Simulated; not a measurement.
# La on Al(111): change of the work function

How does La on the fcc site change the work function of Al(111) as the layer fills?

Program: an electronic-structure code. Level of theory: plane-wave DFT, PBE, built-in PAW. Results are calculated unless marked as measured.

### Step 1. The structure

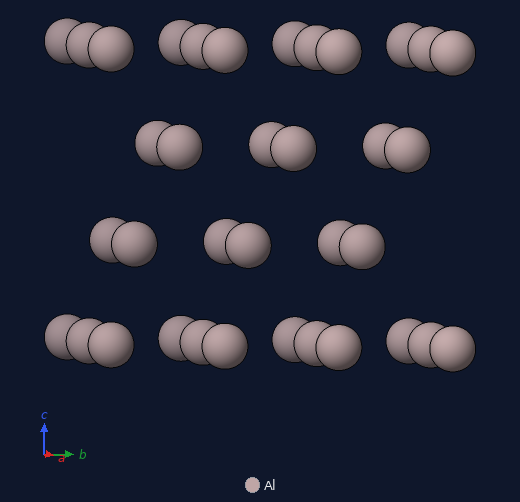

Start, viewed from the side, with the c axis up; aluminium light grey. 2×3×1 cells are drawn. Some periodic images of atoms are drawn too.

The cell holds 4 atoms: 4 Al. Cell: a = 2.864 Å, b = 2.864 Å, c = 25.015 Å, α = 90.0°, β = 90.0°, γ = 60.0°. Vacuum lies along c.

### Step 2. The clean slab

The bare slab comes first, as the zero from which every change is counted. The two lowest layers are held at bulk places and the upper ones relax. The dipole correction removes the false field that a one-sided slab makes across the periodic vacuum, so each face gets a flat vacuum level of its own.

Contents of input.yaml:

```yaml
crystal:
  lattice:
    - [2.8637824638, 0.0, 0.0]
    - [1.4318912319, 2.4801083646, 0.0]
    - [0.0, 0.0, 25.0148057707]
  atoms:
    - { symbol: Al, position: [0.0, 0.0, 0.3597869231] }
    - { symbol: Al, position: [0.3333333333, 0.3333333333, 0.4532623077] }
    - { symbol: Al, position: [0.6666666667, 0.6666666667, 0.5467376923] }
    - { symbol: Al, position: [0.0, 0.0, 0.6402130769] }
kpoints:
  mp_grid: { grid: [12, 12, 1] }
hamiltonian:
  xc: pbe
scf:
  occupations: { method: fermi_dirac, width: 0.1 }
  convergence: { dr2_threshold: 1.0e-08 }
efield:
  axis: 3
  dipole_correction: true
  ramp_position: 0.97
  ramp_width: 0.06
relax:
  f_tol: 0.02
  max_steps: 60
  constraints: [{ sites: [0, 1] }]
output:
  write_potential: true
  write_density: true
  volumetric_format: npy
```

On the command line:

```console
> dft run input.yaml --threads 2 --pin off --max-ram 4096MiB --backend cpu --events-out ev --progress --plain --runs-dir out
```

Numbers of over 12 decimals in the logs are rounded to 6 here.

What it wrote:

```text
Engine: dft, x86_64-unknown-linux-gnu
Pseudopotentials: kind: paw
Pseudopotential: Al, paw, valence charge 3, recommended cutoff 420 eV (normal), Al.paw
Functional definition: PBE
  parameter kappa = 0.804
  parameter beta = 0.066725
  exchange = pbe_x(kappa = kappa, mu = beta*pi^2/3)
  correlation = pbe_c(beta = beta)
Crystal: 4 atoms, lattice volume = 177.667 Å³
Basis set: ecut = 420 eV, 3467 PW (Γ), exchange–correlation on 40×40×360 points (8 copies of the dense FFT grid, shifted against one another)
Bands: 10, of which v1, the nominal top of the filled ones, is band 6 counted from 1 (5 counted from 0)
Symmetry: 6 space group operations
k-points: 19 of 144 (time reversal used)
Non-local potential: Al, projectors of the file, l = 0: 2, l = 1: 2, l = 2: 1
PAW form: soft (Blöchl's): semilocal exchange-correlation on the pseudo side does not see the compensation charge
PAW one-centre angular grid: Al, 110 points (default); XC on 64 Gauss nodes
Initial density: superposition of atomic densities (neutral atoms: chi_scale 0, normalization atom), corrected by the library's trained network
Initial wavefunctions: pseudopotential atomic-orbital guess
Functional: x = pbe(κ = 0.804, μ = 0.219515), c = pbe(β = 0.066725)
SCF iter   1: F=—  HF=-2149.281065 eV  |F-HF|=—  |Δ(HF+E_count)|=         —  Δρ=1.37e-3  dr2=4.13e-2  ethr=1.77e-3  p=0.000 e·Å  D=3.75e-14 V/Å  ΔV_dip=-0.00 eV  dr2_dipole=1.23e-6  V_vac-E_F(+/−)=3.96/3.96 eV  ⟨swp⟩=8.2  Hψ=1709  notcnv=0
efield: sawtooth ramp at fractional position 0.9700 (set: `efield.ramp_position`, or a place that a band, a saddle search or an elastic batch's reference lends), width 0.0600; the density the first Hamiltonian is built on has a dipole p = 0.000 e·Å; the dipole correction subtracts the counter field D = 3.75e-14 V/Å, which shifts the + side's vacuum level by -0.00 eV against the − side's; the planar-averaged density in the ramp window peaks in size at 6.8e-6 e/Å³
preconditioner: auto → LDOS  [metal: Δε(μ)=0.035 eV  Ē_g=6.481 eV  σ=0.100 eV  W_gap=0.09  n_scr=12 (ndim 8)  ℏωp=9.7 eV  f_vac=0.517  D(μ)=1.93/eV (n_scr^D=10)  β→1.0]
SCF iter   2: F=—  HF=-2149.278663 eV  |F-HF|=—  |Δ(HF+E_count)|=   2.40e-3  Δρ=4.15e-4  dr2=5.50e-4  ethr=3.44e-4  p=-0.000 e·Å  D=-2.16e-5 V/Å  ΔV_dip=0.00 eV  dr2_dipole=9.76e-7  V_vac-E_F(+/−)=4.05/4.05 eV  ⟨swp⟩=1.4  Hψ=364  notcnv=0
SCF iter   3: F=—  HF=-2149.278781 eV  |F-HF|=—  |Δ(HF+E_count)|=   1.19e-4  Δρ=1.46e-4  dr2=1.74e-4  ethr=4.59e-6  p=-0.000 e·Å  D=-1.13e-5 V/Å  ΔV_dip=0.00 eV  dr2_dipole=2.70e-9  V_vac-E_F(+/−)=4.05/4.05 eV  ⟨swp⟩=2.3  Hψ=349  notcnv=0
SCF iter   4: F=—  HF=-2149.278775 eV  |F-HF|=—  |Δ(HF+E_count)|=   6.07e-6  Δρ=2.72e-5  dr2=6.01e-6  ethr=1.45e-6  p=-0.000 e·Å  D=-4.98e-6 V/Å  ΔV_dip=0.00 eV  dr2_dipole=2.19e-9  V_vac-E_F(+/−)=4.05/4.05 eV  ⟨swp⟩=2.6  Hψ=311  notcnv=0
SCF iter   5: F=—  HF=-2149.278723 eV  |F-HF|=—  |Δ(HF+E_count)|=   5.28e-5  Δρ=8.22e-6  dr2=2.23e-7  ethr=5.01e-8  p=-0.000 e·Å  D=-2.02e-6 V/Å  ΔV_dip=0.00 eV  dr2_dipole=6.39e-11  V_vac-E_F(+/−)=4.05/4.05 eV  ⟨swp⟩=2.3  Hψ=315  notcnv=0
SCF iter   6: F=—  HF=-2149.278723 eV  |F-HF|=—  |Δ(HF+E_count)|=   3.20e-7  Δρ=1.90e-6  dr2=2.67e-8  ethr=1.85e-9  p=-0.000 e·Å  D=-6.64e-7 V/Å  ΔV_dip=0.00 eV  dr2_dipole=1.35e-13  V_vac-E_F(+/−)=4.05/4.05 eV  ⟨swp⟩=2.4  Hψ=314  notcnv=0
SCF iter   7: F=-2149.278723 eV  HF=-2149.278723 eV  |F-HF|=4.16e-9  |Δ(HF+E_count)|=   1.70e-8  Δρ=3.91e-7  dr2=9.26e-10  ethr=8.33e-11  p=-0.000 e·Å  D=-6.76e-8 V/Å  ΔV_dip=0.00 eV  dr2_dipole=4.83e-13  V_vac-E_F(+/−)=4.05/4.05 eV  ⟨swp⟩=9.1  Hψ=1233  notcnv=0
SCF 1 converged in 7 iterations: F = -2149.278723 eV  dr2 = 9.26e-10
  greatest PAW one-centre occupation: 0.462 electrons in one spin orbital (limit 2), on the Al atom at site 0 (counted from 0), in its partial waves of l = 0
relax step   1: F+E_penalty+E_count = -2149.27872285 eV  Δ(F+E_penalty+E_count) = +0.000e0 eV  max|allowed force component| = 1.320e-1 eV/Å  Δτ_max = 0.0000 Å  (7 SCF iters, accepted)
Initial density: handed on by an earlier stage of this run
Initial wavefunctions: those handed on with the density
iter 1 solved again at ethr=3.27e-4 eV; its pass at ethr=3.10e-3 eV (dr2=3.92e-2 eV) is discarded
SCF iter   1: F=—  HF=-2149.285073 eV  |F-HF|=—  |Δ(HF+E_count)|=         —  Δρ=1.34e-3  dr2=3.83e-2  ethr=3.27e-4  p=-0.000 e·Å  D=-6.98e-8 V/Å  ΔV_dip=0.00 eV  dr2_dipole=4.72e-3  V_vac-E_F(+/−)=4.05/4.05 eV  ⟨swp⟩=1.2  Hψ=1170  notcnv=0
efield: sawtooth ramp at fractional position 0.9700 (set: `efield.ramp_position`, or a place that a band, a saddle search or an elastic batch's reference lends), width 0.0600; the density the first Hamiltonian is built on has a dipole p = -0.000 e·Å; the dipole correction subtracts the counter field D = -6.98e-8 V/Å, which shifts the + side's vacuum level by +0.00 eV against the − side's; the planar-averaged density in the ramp window peaks in size at 1.7e-7 e/Å³
preconditioner: auto → LDOS  [metal: Δε(μ)=0.063 eV  Ē_g=6.503 eV  σ=0.100 eV  W_gap=0.15  n_scr=12 (ndim 8)  ℏωp=9.7 eV  f_vac=0.521  D(μ)=1.95/eV (n_scr^D=10)  β→1.0]
SCF iter   2: F=—  HF=-2149.281981 eV  |F-HF|=—  |Δ(HF+E_count)|=   3.09e-3  Δρ=4.25e-4  dr2=1.25e-3  ethr=3.19e-4  p=0.000 e·Å  D=1.79e-7 V/Å  ΔV_dip=-0.00 eV  dr2_dipole=2.59e-4  V_vac-E_F(+/−)=4.03/4.03 eV  ⟨swp⟩=2.1  Hψ=258  notcnv=0
SCF iter   3: F=—  HF=-2149.281849 eV  |F-HF|=—  |Δ(HF+E_count)|=   1.32e-4  Δρ=1.92e-4  dr2=2.96e-4  ethr=1.04e-5  p=0.000 e·Å  D=6.48e-5 V/Å  ΔV_dip=-0.00 eV  dr2_dipole=1.61e-6  V_vac-E_F(+/−)=4.02/4.02 eV  ⟨swp⟩=2.4  Hψ=337  notcnv=0
SCF iter   4: F=—  HF=-2149.281822 eV  |F-HF|=—  |Δ(HF+E_count)|=   2.74e-5  Δρ=2.12e-5  dr2=3.32e-6  ethr=2.46e-6  p=0.000 e·Å  D=8.41e-5 V/Å  ΔV_dip=-0.00 eV  dr2_dipole=8.87e-8  V_vac-E_F(+/−)=4.02/4.02 eV  ⟨swp⟩=2.3  Hψ=272  notcnv=0
SCF iter   5: F=—  HF=-2149.281817 eV  |F-HF|=—  |Δ(HF+E_count)|=   5.24e-6  Δρ=7.09e-6  dr2=1.96e-7  ethr=2.77e-8  p=0.000 e·Å  D=7.28e-5 V/Å  ΔV_dip=-0.00 eV  dr2_dipole=1.98e-8  V_vac-E_F(+/−)=4.02/4.02 eV  ⟨swp⟩=2.4  Hψ=343  notcnv=0
SCF iter   6: F=—  HF=-2149.281817 eV  |F-HF|=—  |Δ(HF+E_count)|=   1.41e-7  Δρ=1.36e-6  dr2=1.12e-8  ethr=1.64e-9  p=0.000 e·Å  D=6.54e-5 V/Å  ΔV_dip=-0.00 eV  dr2_dipole=2.25e-11  V_vac-E_F(+/−)=4.02/4.02 eV  ⟨swp⟩=2.5  Hψ=297  notcnv=0
SCF iter   7: F=-2149.281817 eV  HF=-2149.281817 eV  |F-HF|=2.25e-9  |Δ(HF+E_count)|=   5.34e-9  Δρ=3.43e-7  dr2=9.02e-10  ethr=8.33e-11  p=0.000 e·Å  D=6.31e-5 V/Å  ΔV_dip=-0.00 eV  dr2_dipole=1.78e-13  V_vac-E_F(+/−)=4.02/4.02 eV  ⟨swp⟩=9.1  Hψ=1237  notcnv=0
SCF 2 converged in 7 iterations: F = -2149.281817 eV  dr2 = 9.02e-10
  greatest PAW one-centre occupation: 0.463 electrons in one spin orbital (limit 2), on the Al atom at site 3 (counted from 0), in its partial waves of l = 0
relax step   2: F+E_penalty+E_count = -2149.28181683 eV  Δ(F+E_penalty+E_count) = -3.094e-3 eV  max|allowed force component| = 5.697e-2 eV/Å  Δτ_max = 0.0619 Å  (7 SCF iters, accepted)
SCF iter   1: F=—  HF=-2149.282212 eV  |F-HF|=—  |Δ(HF+E_count)|=         —  Δρ=2.15e-4  dr2=1.06e-3  ethr=4.10e-5  p=0.000 e·Å  D=6.31e-5 V/Å  ΔV_dip=-0.00 eV  dr2_dipole=1.83e-4  V_vac-E_F(+/−)=4.02/4.02 eV  ⟨swp⟩=2.3  Hψ=665  notcnv=0
efield: sawtooth ramp at fractional position 0.9700 (set: `efield.ramp_position`, or a place that a band, a saddle search or an elastic batch's reference lends), width 0.0600; the density the first Hamiltonian is built on has a dipole p = 0.000 e·Å; the dipole correction subtracts the counter field D = 6.31e-5 V/Å, which shifts the + side's vacuum level by -0.00 eV against the − side's; the planar-averaged density in the ramp window peaks in size at 5.2e-8 e/Å³
preconditioner: auto → LDOS  [metal: Δε(μ)=0.068 eV  Ē_g=6.492 eV  σ=0.100 eV  W_gap=0.16  n_scr=12 (ndim 8)  ℏωp=9.7 eV  f_vac=0.520  D(μ)=1.91/eV (n_scr^D=10)  β→1.0]
SCF iter   2: F=—  HF=-2149.282108 eV  |F-HF|=—  |Δ(HF+E_count)|=   1.04e-4  Δρ=1.28e-4  dr2=8.40e-5  ethr=8.83e-6  p=0.000 e·Å  D=7.97e-5 V/Å  ΔV_dip=-0.00 eV  dr2_dipole=8.17e-7  V_vac-E_F(+/−)=4.02/4.02 eV  ⟨swp⟩=1.6  Hψ=363  notcnv=0
SCF iter   3: F=—  HF=-2149.282096 eV  |F-HF|=—  |Δ(HF+E_count)|=   1.24e-5  Δρ=2.29e-5  dr2=9.95e-6  ethr=7.00e-7  p=-0.000 e·Å  D=-1.38e-5 V/Å  ΔV_dip=0.00 eV  dr2_dipole=1.95e-6  V_vac-E_F(+/−)=4.02/4.02 eV  ⟨swp⟩=2.7  Hψ=381  notcnv=0
SCF iter   4: F=—  HF=-2149.282096 eV  |F-HF|=—  |Δ(HF+E_count)|=   4.03e-7  Δρ=5.61e-6  dr2=6.74e-7  ethr=8.29e-8  p=-0.000 e·Å  D=-3.55e-5 V/Å  ΔV_dip=0.00 eV  dr2_dipole=1.17e-7  V_vac-E_F(+/−)=4.02/4.02 eV  ⟨swp⟩=1.4  Hψ=224  notcnv=0
SCF iter   5: F=-2149.282096 eV  HF=-2149.282096 eV  |F-HF|=7.81e-9  |Δ(HF+E_count)|=   4.75e-8  Δρ=9.72e-7  dr2=3.57e-9  ethr=8.33e-11  p=-0.000 e·Å  D=-4.17e-5 V/Å  ΔV_dip=0.00 eV  dr2_dipole=4.95e-10  V_vac-E_F(+/−)=4.02/4.02 eV  ⟨swp⟩=8.5  Hψ=1456  notcnv=0
SCF 3 converged in 5 iterations: F = -2149.282096 eV  dr2 = 3.57e-9
  greatest PAW one-centre occupation: 0.463 electrons in one spin orbital (limit 2), on the Al atom at site 0 (counted from 0), in its partial waves of l = 0
relax step   3: F+E_penalty+E_count = -2149.28209604 eV  Δ(F+E_penalty+E_count) = -2.792e-4 eV  max|allowed force component| = 2.389e-3 eV/Å  Δτ_max = 0.0093 Å  (5 SCF iters, accepted)
NSCF: frozen V_eff on 19 k-points
the band table was solved once a step of the walk had ended and its energy, with any forces and stress, was formed, with the checks that follow a solve (2035 applications of the Hamiltonian). They found nothing against the state; the energy, forces and stress were not computed again (output.eigenvalues in the input reference)
WARN: The input density's exchange-correlation potential varies sharply where the density is thin. Do not read a vacuum level from v_tot or v_xc, or from such a field of the output density. On a cell that repeats whose density bears no net charge and no dipole along the vacuum's axis use v_es (v_loc + v_h of the components); under efield.dipole_correction with no amplitude use v_es + v_field, which holds any external [...]
SCF converged after 5 iterations
Free energy (F): -2149.282096 eV
Harris-Foulkes:  -2149.282096 eV  (|F-HF|=7.81e-9)
Internal energy: -2149.219587 eV  (E = F + TS)
E sigma→0 (E₀):  -2149.250841 eV
Entropy (-TS):   -0.062509 eV (-15.627 meV/atom)
Fermi energy:    0.479266 eV
Dipole field:    D = -0.000073 V/Å  (p = -0.000072 e·Å, saw-weighted, corrected)
Work function:   Φ+ = 4.0205 eV   Φ− = 4.0187 eV
Levels:          The Fermi level and band energies are counted from a zero that moves with the ramp; work functions are not
--- Per-component energies (eV) ---
  E_band       = -44.413710
  E_kinetic    = 87.546439
  E_local      = -3014.590175  (includes V_loc(G=0)·N_el)
  E_nonlocal   = 41.703702
  E_hartree    = 1484.218618
  E_xc         = -156.809171
  E_vxc        = -112.957825  (∫ρ·V_xc dr)
  E_paw        = -1869.225999  (= ΣΔE_a)
  E_vpaw       = -14.554873  (= ΣTr[D̂ρ^β])
  E_aug_tail   = -0.000009  (compensation charges beyond the density's cutoff)
  E_efield     = 0.000000  (sawtooth field / dipole correction)
  E_vefield    = -0.000024  (∫n·V_field dr)
  E_ewald      = 1277.937009
  E_smearing   = -0.062509  (= −TS)
  E_closure    = -0.000000  (closes the sum)
  Σ components = -2149.282096   (vs F -2149.282096, Δ=0.00e0)
--- Forces (eV/Å), atoms counted from 1 ---
  atom   1  Al     0.00000000     0.00000000     0.01001895
  atom   2  Al     0.00000000     0.00000000    -0.01099815
  atom   3  Al     0.00000000     0.00000000    -0.00139928
  atom   4  Al    -0.00000000    -0.00000000     0.00238923
  max |Σ_I F_I| component: 1.08e-5 eV/Å
--- Band table (eV; the first three rows and the last of 19) ---
  k-point 0: bands = ["-10.3221", "-9.2285", "-7.6200", "-5.3461", "-2.8883", "0.0394", "2.5925", "4.0136", "4.4355", "5.4494"]
  k-point 1: bands = ["-10.1555", "-9.0628", "-7.4556", "-5.1818", "-2.7320", "0.1950", "2.7478", "4.1769", "4.6017", "5.6108"]
  k-point 2: bands = ["-9.6568", "-8.5668", "-6.9634", "-4.6912", "-2.2635", "0.6555", "3.1920", "4.6420", "5.0801", "5.6506"]
  k-point 18: bands = ["-2.6054", "-2.5276", "-2.5272", "-1.6010", "-1.5972", "-1.4746", "-0.1635", "-0.1632", "0.8321", "2.3628"]
--- Relaxed structure (3 steps of the walk, 3 accepted, 0 SCFs on fresh bases) ---
  F+E_penalty+E_count = -2149.28209604 eV   max|allowed force component| = 2.389e-3 eV/Å
  atoms:
    - { symbol: Al, position: [0.0, 0.0, 0.3597869231] }
    - { symbol: Al, position: [0.333333, 0.333333, 0.453262] }
    - { symbol: Al, position: [0.666667, 0.666667, 0.544636] }
    - { symbol: Al, position: [0, 0, 0.637923] }
```

The job ended after 8 s (2 threads of Intel Xeon Platinum 8259CL at 2.50GHz (Skylake/Cascade Lake), shared host; peak memory 0.43 GiB; 15 s of CPU time).

The steps of the relaxation:

| step | energy less that of the first step (eV) | largest force component (eV/Å) |
| --- | --- | --- |
| 1 | 0.0000 | 0.1320 |
| 2 | -0.0031 | 0.0570 |
| 3 | -0.0034 | 0.0024 |

The run keeps the 6 symmetry operations that it works with, so distortions that break them were not tested.

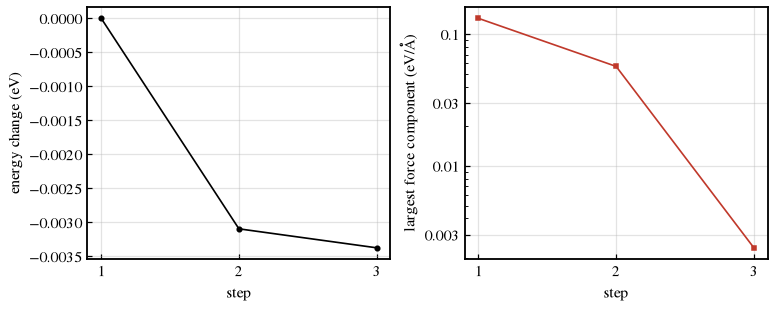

Energy and largest force along the relaxation.

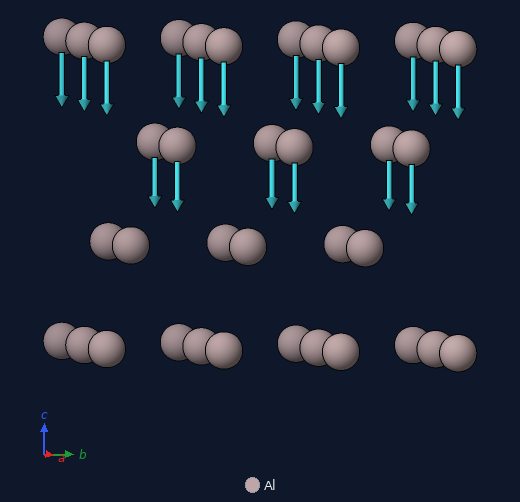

Displacements in the relaxation, exaggerated; the longest in the cell stands for 0.06 Å. 2×3×1 cells are drawn. Some periodic images of atoms are drawn too.

The atoms that moved most (Å):

| atom | dx | dy | dz | length |
| --- | --- | --- | --- | --- |
| Al4 | 0.000 | 0.000 | -0.057 | 0.057 |
| Al3 | 0.000 | 0.000 | -0.053 | 0.053 |

This step gave:

```yaml
energy_at_zero_smearing: -2149.2508 eV
work_function_upper_face: 4.021 eV
dipole_along_the_normal: -7.22e-5 e·Å
```

Running mean over 2.338 Å of the planar mean; the ramp of the sawtooth is left out. Electron's electrostatic potential energy less the Fermi level against z:

| z (Å) | electron's electrostatic potential energy less the Fermi level (eV) |
| --- | --- |
| 4 | 4.02 |
| 6 | 3.92 |
| 8 | -1.37 |
| 10 | -4.58 |
| 12 | -4.78 |
| 14 | -4.62 |
| 16 | -4.37 |
| 18 | 3.02 |
| 20 | 4.01 |

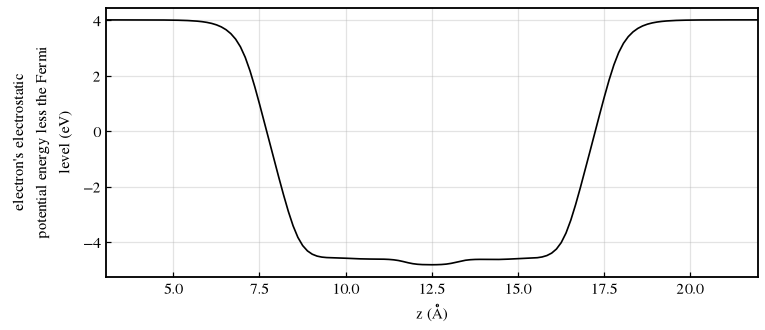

Electron's electrostatic potential energy less the Fermi level against z.

The relaxation took 3 steps and lowered the energy by 0.0034 eV; the largest force on the free atoms ends at 0.0024 eV/Å.

The work function of the upper face is 4.02 eV.

(Continued in part 2 of 4.)

[Logs are printed without paths, hosts, clocks, repeated set-up lines and the standing remarks that a program may print on its own settings, such as how far it seeks lower states.]

[Hosts, paths, dates, database ids (printed as entryN), source tags and the programs' standing remarks are cut or masked in the printed files.]

[Maps of the electrostatic potential energy from the program leave out the sawtooth potential of an applied field or a dipole correction, so their vacuum need not be flat; planar profiles and work functions include it.]
